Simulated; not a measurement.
# RbSc2P2, from a guessed structure to a relaxed one, part 2 of 2

This structure for RbSc2P2 is made up. Its elements were placed in a known structure type with a cell scaled to their sizes. What cell does the guess relax to, and how far off was it?

DFT, PBE, plane-wave PAW, files of the set soft_1, scalar-relativistic, no spin, cell and ions relaxed at zero pressure; PAW set soft_1 (the session's first sound run).

So far: The structure; Relaxation of the guess. The relaxed cell has a = 4.612, c = 13.965 Å (conventional setting).

### Step 3. Electronic structure of the relaxed cell

With the geometry fixed, one more self-consistent run, with a narrower smearing and the mesh shown in its input, gives the bands, and its pressure, and its forces where symmetry allows any, show how far the geometry depends on these settings.

This step: DFT, PBE, plane-wave PAW, files of the set soft_1, scalar-relativistic, no spin, bands and density of states at the relaxed cell; PAW set soft_1.

The input, input.yaml:

```yaml
crystal:
  lattice:
    - [-2.3061057987, 2.3061057987, 6.982487492]
    - [2.3061057987, -2.3061057987, 6.982487492]
    - [2.3061057987, 2.3061057987, -6.982487492]
  atoms:
    - { symbol: Rb, position: [0.0, 0.0, 0.0] }
    - { symbol: Sc, position: [0.25, 0.75, 0.5] }
    - { symbol: Sc, position: [0.75, 0.25, 0.5] }
    - { symbol: P, position: [0.66506297, 0.66506297, 0.0] }
    - { symbol: P, position: [0.33493703, 0.33493703, 0.0] }
kpoints:
  mp_grid: { grid: [10, 10, 10] }
  band_path:
    path:
      - [[0.0, 0.0, 0.0], [0.0, 0.0, 0.5], [-0.05453912, 0.05453912, 0.5], [-0.27726956, 0.27726956, 0.27726956], [0.0, 0.0, 0.0], [0.5, 0.5, -0.5], [0.27726956, 0.72273044, -0.27726956], [0.0, 0.5, 0.0], [0.25, 0.25, 0.25], [0.5, 0.5, -0.05453912], [0.5, 0.5, -0.5]]
      - [[0.0, 0.0, 0.5], [0.25, 0.25, 0.25]]
    npoints: 7
scf:
  occupations: { method: fermi_dirac, width: 0.03 }
  n_extra_bands: 9
hamiltonian:
  xc: pbe
  pseudopotentials: { kind: paw, paw: { folder: soft_1 } }
output:
  forces: true
  stress: true
  write_bands: true
  dos: { projected: true }
  write_density: true
  write_potential: true
  elf: true
  volumetric_format: npy
```

Started as:

```console
$ dft run input.yaml --threads 4 --pin off --max-ram 8192MiB --backend cpu --events-out ev --progress --plain --runs-dir out
```

Numbers of over 12 decimals in the logs are rounded to 6 here.

Output:

```text
[...]
Crystal: 5 atoms, lattice volume = 148.535 Å³
Basis set: ecut = 420 eV, 2879 PW (Γ), exchange–correlation on 108×108×108 points (8 copies of the dense FFT grid, shifted against one another)
Bands: 30, of which v1, the nominal top of the filled ones, is band 21 counted from 1 (20 counted from 0)
Symmetry: 16 space group operations
[...]
k-points: 102 of 1000
[...]
SCF iter   1: F=—  HF=-9056.136659 eV  |F-HF|=—  |Δ(HF+E_count)|=         —  Δρ=2.95e-2  dr2=3.33e0  ethr=3.10e-3  ⟨swp⟩=7.2  Hψ=15454  notcnv=0
[...]
SCF iter  10: F=-9055.229311 eV  HF=-9055.229311 eV  |F-HF|=3.22e-8  |Δ(HF+E_count)|=   2.61e-7  Δρ=4.72e-6  dr2=8.51e-8  ethr=2.44e-10  ⟨swp⟩=18.9  Hψ=25286  notcnv=0
SCF 1 converged in 10 iterations: F = -9055.229311 eV  dr2 = 8.51e-8
[...]
NSCF: frozen V_eff on 79 k-points
SCF converged after 10 iterations
Free energy (F): -9055.229311 eV
[...]
Internal energy: -9055.216890 eV  (E = F + TS)
E sigma→0 (E₀):  -9055.223101 eV
Entropy (-TS):   -0.012422 eV (-2.484 meV/atom)
Fermi energy:    6.273211 eV
[...]
--- Forces (eV/Å), atoms counted from 1 ---
  atom   1  Rb     0.00000000    -0.00000000    -0.00000000
  atom   2  Sc    -0.00000000    -0.00000000    -0.00000000
  atom   3  Sc     0.00000000     0.00000000     0.00000000
  atom   4  P      0.00000000     0.00000000     0.00183701
  atom   5  P     -0.00000000    -0.00000000    -0.00183701
  max |Σ_I F_I| component: 4.34e-18 eV/Å
--- Stress (GPa, compression-positive) ---
       -0.005091       0.000000       0.000000
        0.000000      -0.005091      -0.000000
        0.000000      -0.000000      -0.012127
  P = ⅓ Tr σ = -0.0074 GPa (-0.074 kbar)
--- Band table (eV; the first three rows and the last of 102) ---
  k-point 0: bands = [... 17 lower, 3.8206, 4.0240, 4.0240, 5.8817, 7.0879, 7.7669, 8.2841, 8.6514, ... 5 higher]
  k-point 1: bands = [... 17 lower, 3.8260, 3.8475, 4.0470, 5.9729, 7.4038, 7.7215, 8.2410, 8.3935, ... 5 higher]
  k-point 2: bands = [... 17 lower, 3.7493, 3.9117, 4.1209, 6.1004, 7.5895, 7.6263, 7.8171, 8.2002, ... 5 higher]
  k-point 101: bands = [... 17 lower, 3.8024, 4.0322, 4.0322, 5.8857, 7.4130, 7.7998, 7.9370, 8.7464, ... 5 higher]
```

Elapsed: 11 s, on 4 threads of Arm Neoverse V1, shared host; peak memory 0.75 GiB.

This step gave:

| Property | Result |
| --- | --- |
| free energy | -9055.2293 eV |
| energy at zero smearing | -9055.2231 eV |
| smearing term TS | 0.01242 eV |
| Fermi energy | 6.273 eV |
| pressure | -0.007436 GPa |

From bands.tsv, the bands that come nearest the Fermi level along the path, at its corners, in eV from the Fermi level:

| point | band 18 | band 19 | band 20 | band 21 | band 22 | band 23 | band 24 | band 25 |
| --- | --- | --- | --- | --- | --- | --- | --- | --- |
| Γ | -2.45 | -2.25 | -2.25 | -0.39 | 0.81 | 1.49 | 2.01 | 2.38 |
| X | -2.25 | -2.10 | -1.63 | -0.11 | 0.47 | 0.56 | 0.57 | 1.56 |
| Y | -2.28 | -2.10 | -1.65 | -0.07 | 0.29 | 0.60 | 0.80 | 1.56 |
| S | -2.39 | -2.27 | -1.94 | 0.56 | 0.61 | 1.02 | 1.09 | 1.36 |
| Γ | -2.45 | -2.25 | -2.25 | -0.39 | 0.81 | 1.49 | 2.01 | 2.38 |
| Z | -2.47 | -2.24 | -2.24 | -0.39 | 1.14 | 1.53 | 1.66 | 2.47 |
| S1 | -2.39 | -2.27 | -1.94 | 0.56 | 0.61 | 1.02 | 1.09 | 1.36 |
| N | -2.37 | -2.20 | -2.00 | 0.67 | 0.79 | 0.85 | 0.89 | 1.59 |
| P | -2.26 | -2.05 | -1.73 | 0.15 | 0.24 | 0.57 | 0.57 | 1.61 |
| Y1 | -2.28 | -2.10 | -1.65 | -0.07 | 0.29 | 0.60 | 0.80 | 1.56 |
| Z | -2.47 | -2.24 | -2.24 | -0.39 | 1.14 | 1.53 | 1.66 | 2.47 |
| X | -2.25 | -2.10 | -1.63 | -0.11 | 0.47 | 0.56 | 0.57 | 1.56 |
| P | -2.26 | -2.05 | -1.73 | 0.15 | 0.24 | 0.57 | 0.57 | 1.61 |

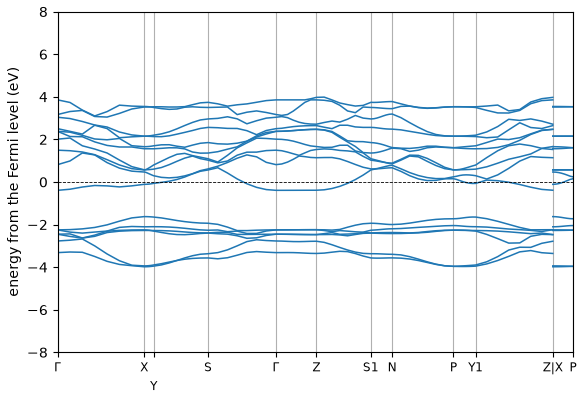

Bands along the path. 14 bands lie wholly below the window drawn.

Counts of states for the cell as run, both spins, by energy window (eV from the Fermi level):

```
from  to  total
  -8  -7   0.00
  -7  -6   0.00
  -6  -5   0.00
  -5  -4   0.00
  -4  -3   3.66
  -3  -2   7.37
  -2  -1   0.96
  -1   0   0.98
   0   1   3.09
   1   2   7.12
   2   3   4.53
```

A further 28.0 states lie below the table's range.

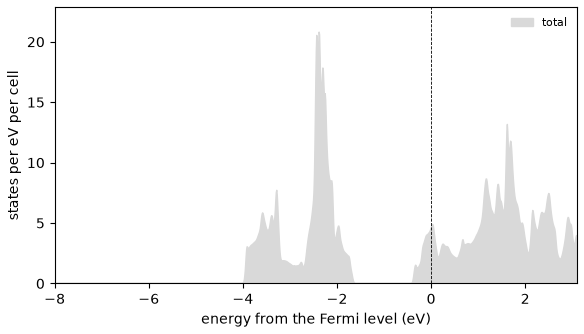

Total density of states, smoothed over about 0.04 eV.

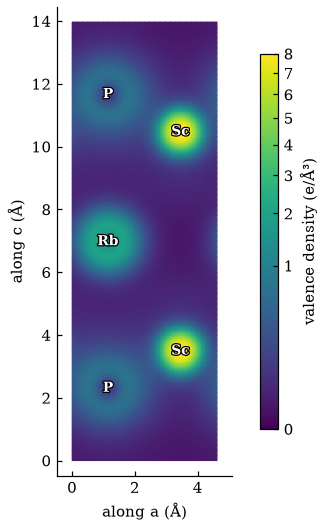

Valence density in the ac plane of the conventional cell at fractional y = 0.000, with atoms of Rb and Sc and P within 0.2 Å of it. It is the smooth field of the valence electrons, not physical close to the nuclei. The map starts off the cell's origin, so that atoms lie inside it. The colour scale is stretched toward low values.

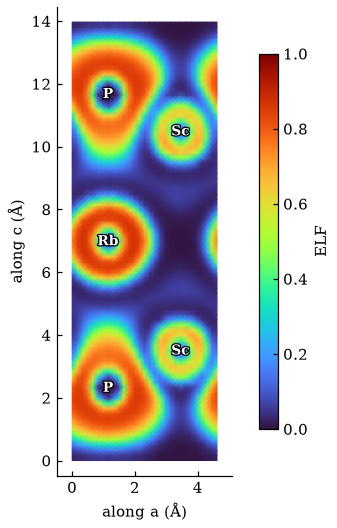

ELF in the ac plane of the conventional cell at fractional y = 0.000, with atoms of Rb and Sc and P within 0.2 Å of it. It is the smooth field of the valence electrons, not physical close to the nuclei. The map starts off the cell's origin, so that atoms lie inside it.

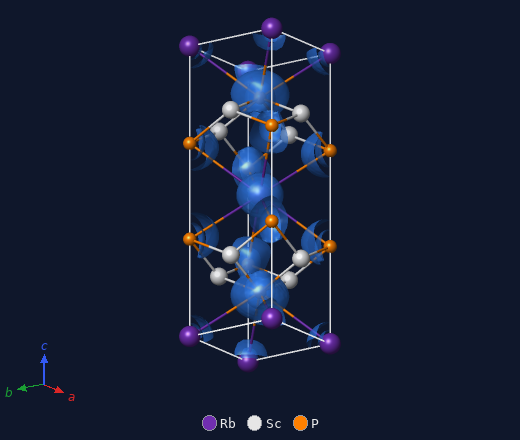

Surface of ELF = 0.79.

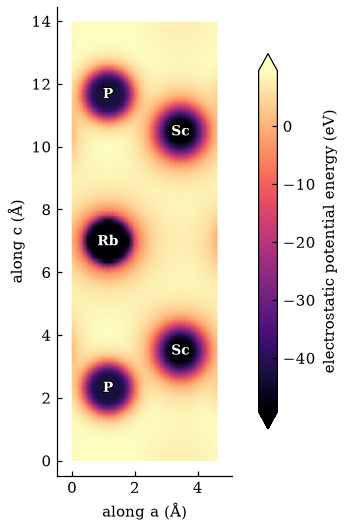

Electrostatic potential energy in the ac plane of the conventional cell at fractional y = 0.000, with atoms of Rb and Sc and P within 0.2 Å of it. With pseudopotentials it is smooth inside the atoms' cores, unlike the true potential. The map starts off the cell's origin, so that atoms lie inside it.

### Step 4. Results

```yaml
space_group_relaxed: I4/mmm
conventional_cell: a = 4.612, b = 4.612, c = 13.965 Å; α = 90.0°, β = 90.0°, γ = 90.0°
volume_per_atom: 29.71 Å³ (guess 23.76)
```

**Reading.** RbSc2P2 relaxes to I4/mmm with a = 4.612, b = 4.612 and c = 13.965 Å. The guessed volume was 20 % too small. The space group I4/mmm was held in the relaxation, so the end point is a stationary structure within it and may be a saddle against distortions or other arrangements. Bands cross the Fermi level, so it is a metal or semimetal at this level. The electron count is odd, which forces that without spin polarisation or a larger cell. On the 10×10×10 mesh with the narrower smearing (relaxed on 9×9×9) the largest force component is 0.002 eV/Å and the largest stress component is 0.012 GPa, within the relaxation's thresholds of 0.015 eV/Å and 0.05 GPa. The cutoff wasn't tested. No dispersion term is used, so weakly bound directions may come out too long. Nothing here tests whether the compound is stable against decomposition.

[Logs are printed without paths, hosts, clocks, repeated set-up lines and the standing remarks that a program may print on its own settings, such as how far it seeks lower states.]

[Hosts, paths, dates, database ids (printed as entryN), source tags and the programs' standing remarks are cut or masked in the printed files.]
